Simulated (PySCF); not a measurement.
NMR shielding calculation, with input and output: C2H3Ge (charge −1)

C2H3Ge, charge −1, SMILES C#[C][GeH2-], computed with PBE/pcJ-1 Ge:dyall-v2z GIAO NMR shielding, X2C with spin-orbit coupling, screened-nuclear two-electron part, Gaussian nuclei, gas phase (PySCF 2.14.0).

The geometry comes from this level: GFN2-xTB. Figures and captions count atoms from 1; the log counts them from 0 in places.

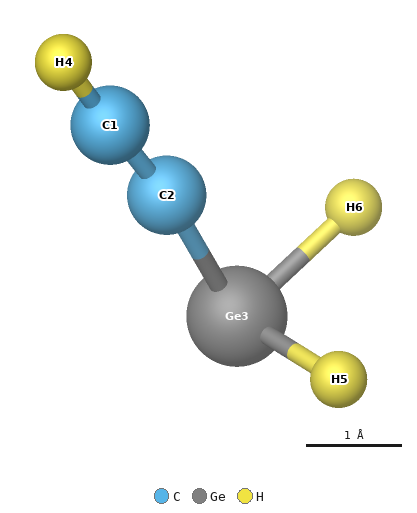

The input geometry (ball-and-stick view, seen at a tilt; atoms are numbered from 1 in the order of the input). Sticks mark near contacts.

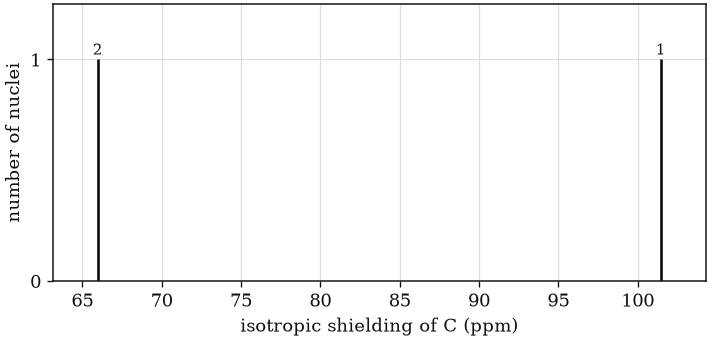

Isotropic shieldings of the carbon nuclei in this fixed geometry, labelled by atom number; shielding grows to the right, so chemical shift grows to the left. The least shielded is C2 (66.0 ppm), the most shielded C1 (101.5 ppm).

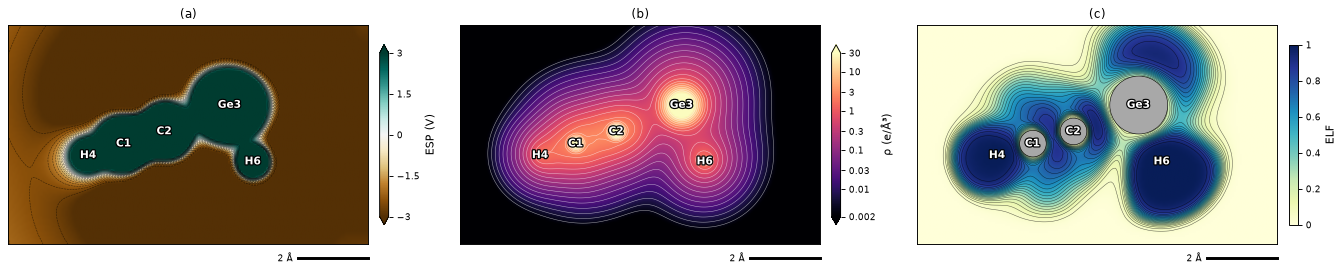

(a) electrostatic potential; (b) electron density; (c) electron localisation function on the plane of atoms C2, Ge3 and H6. Grey discs, where drawn, cover atomic cores. Atoms in the plane: C, Ge and H. Ge–H (1.73 Å): ρ at the midpoint is about 0.68 e/Å³, with its minimum of 0.59 e/Å³ about 1.0 Å from Ge; the ELF climbs to about 1 towards the hydrogen.

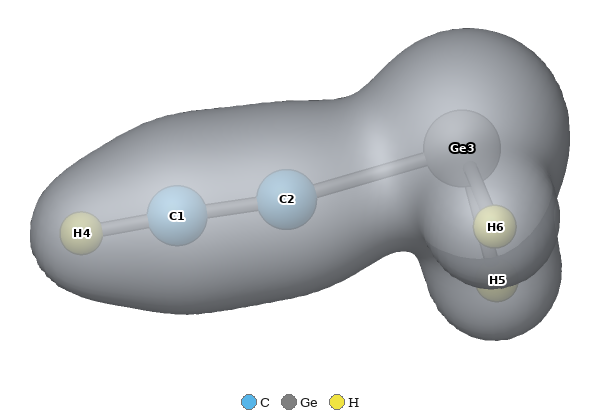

Isosurface of the total electron density at 0.2 e/Å³ (grey), seen from the side. At this value the surface is in one piece. On the grid the lowest density along these lines, outside the cores, is 2.8 e/Å³ (C–C, 1.21 Å), 0.71 e/Å³ (C–Ge, 2.00 Å), 1.9 e/Å³ (C–H, 1.06 Å) and 0.59 e/Å³ (Ge–H, 1.73 Å).

These pictures come from the run below.

**The input**
```
{"job": {"kind": "hnmr", "xc": "PBE", "basis": {"default": "pcJ-1", "Ge": "dyall-v2z"}, "rel": "so"}, "charge": -1, "multiplicity": 1}
C      1.645651     0.073157     0.545365
C      0.535662    -0.102769     0.105642
Ge    -1.183529    -0.580862    -0.786928
H      2.608996     0.251994     0.958536
H     -1.647535     1.089768    -0.829058
H     -1.956122    -0.729298     0.757879
```

The first line tells a small driver script what to run in PySCF; the rest is the geometry in Å.

Run as:
```bash
OMP_NUM_THREADS=1 python <driver script> task.json out
```

**Log**
```
spin-free SCF
coarse grid: 25192 points
cycle   1  E = -2176.3491494018  dE = -3.483e-02  |g| = 6.898e-01  |ddm| = 2.126e+00
cycle   2  E = -2176.1819500944  dE =  1.672e-01  |g| = 1.110e+00  |ddm| = 1.585e+00
cycle   3  E = -2176.4121717705  dE = -2.302e-01  |g| = 3.405e-01  |ddm| = 1.149e+00
cycle   4  E = -2176.4346133424  dE = -2.244e-02  |g| = 1.632e-01  |ddm| = 3.197e-01
cycle   5  E = -2176.4408633117  dE = -6.250e-03  |g| = 3.946e-02  |ddm| = 1.845e-01
cycle   6  E = -2176.4414225605  dE = -5.592e-04  |g| = 4.176e-03  |ddm| = 6.656e-02
cycle   7  E = -2176.4414245820  dE = -2.021e-06  |g| = 2.011e-03  |ddm| = 5.596e-03
final grid: 51576 points
cycle   8  E = -2176.4415873980  dE =  1.484e-06  |g| = 3.053e-03  |ddm| = 6.452e-03
cycle   9  E = -2176.4415830437  dE =  4.354e-06  |g| = 4.660e-03  |ddm| = 9.600e-03
cycle  10  E = -2176.4415901187  dE = -7.075e-06  |g| = 7.035e-04  |ddm| = 6.185e-03
cycle  11  E = -2176.4415901605  dE = -4.180e-08  |g| = 2.628e-04  |ddm| = 5.909e-04
cycle  12  E = -2176.4415901533  dE =  7.227e-09  |g| = 2.875e-04  |ddm| = 3.344e-04
cycle  13  E = -2176.4415901739  dE = -2.057e-08  |g| = 9.924e-06  |ddm| = 1.947e-04
cycle  14  E = -2176.4415901739  dE = -3.229e-11  |g| = 1.755e-06  |ddm| = 1.768e-05
converged SCF energy = -2176.4415901739
two-component SCF
cycle   1  E = -2176.4042596720  dE = -2.176e+03  |FDS-SDF| = 1.505e+01
cycle   2  E = -2176.4846752232  dE = -8.042e-02  |FDS-SDF| = 4.774e-03
cycle   3  E = -2176.4846751882  dE =  3.500e-08  |FDS-SDF| = 1.793e-03
cycle   4  E = -2176.4846751577  dE =  3.048e-08  |FDS-SDF| = 1.699e-03
cycle   5  E = -2176.4846753324  dE = -1.747e-07  |FDS-SDF| = 8.585e-05
cycle   6  E = -2176.4846753303  dE =  2.137e-09  |FDS-SDF| = 1.125e-04
cycle   7  E = -2176.4846753335  dE = -3.246e-09  |FDS-SDF| = 7.486e-06
converged, E = -2176.4846753335

Field gradients (au) and densities at the nuclei (bohr^-3)
atom        Vxx        Vyy        Vzz        centre      nuclear mean
  0 C      0.0412     0.1032    -0.1444        126.330        126.327
  1 C      0.2090     0.2170    -0.4260        126.544        126.542
  2 Ge     0.5325     0.9257    -1.4582      29284.467      29254.992
  3 H     -0.1847    -0.1881     0.3729          0.475          0.475
  4 H     -0.0316    -0.0381     0.0696          0.387          0.387
  5 H     -0.0317    -0.0382     0.0699          0.387          0.387
without picture change
  2 Ge                          -1.4973                     45076.026

Core orbital energies (eV)
atom   shell        mean    spread
  2 Ge 1s       -10941.986   0.000
  2 Ge 2s        -1363.184   0.000
  2 Ge 3s         -161.100   0.000
  2 Ge 2p1/2     -1211.483   0.000
  2 Ge 2p3/2     -1179.979   0.021
  2 Ge 3p1/2      -111.153   0.000
  2 Ge 3p3/2      -106.901   0.072
  2 Ge 3d3/2       -22.430   0.087
  2 Ge 3d5/2       -21.867   0.121

vertical triplet (scalar unrestricted SCF): 4.080 eV

Shielding tensors (ppm)
atom      isotropic    diamagn.    paramagn.     s11        s22        s33       span
  0 C       101.46      262.85     -161.39      25.44      29.47     249.46     224.03
  1 C        65.97      252.09     -186.12     -47.89     -44.29     290.09     337.98
  2 Ge     1949.99     2653.02     -703.02    1879.61    1975.64    1994.73     115.12
  3 H        30.40       33.35       -2.95      24.96      25.32      40.91      15.95
  4 H        27.68       27.72       -0.03      21.31      27.01      34.73      13.41
  5 H        27.67       27.65        0.02      21.29      27.03      34.70      13.41
```

**Summary**

| quantity | value |
| --- | --- |
| outcome | converged |
| total energy | −2176.484675 hartree |
| HOMO | 0.26 eV |
| LUMO | 4.66 eV |
| isotropic shielding, C | 66.0 to 101.5 ppm |
| isotropic shielding, Ge | 1950.0 ppm |
| isotropic shielding, H | 27.7 to 30.4 ppm |
| hardware | 1 CPU thread, shared host |
| wall time | 11 s |
| peak memory | 0.74 GiB |

**Remarks**

The highest filled orbital lies above zero: either the extra electron isn't bound at this level, or the self-interaction error of the functional lifts the level.

Hardware used: one thread of AMD EPYC 9R45. The machine was shared with other jobs.
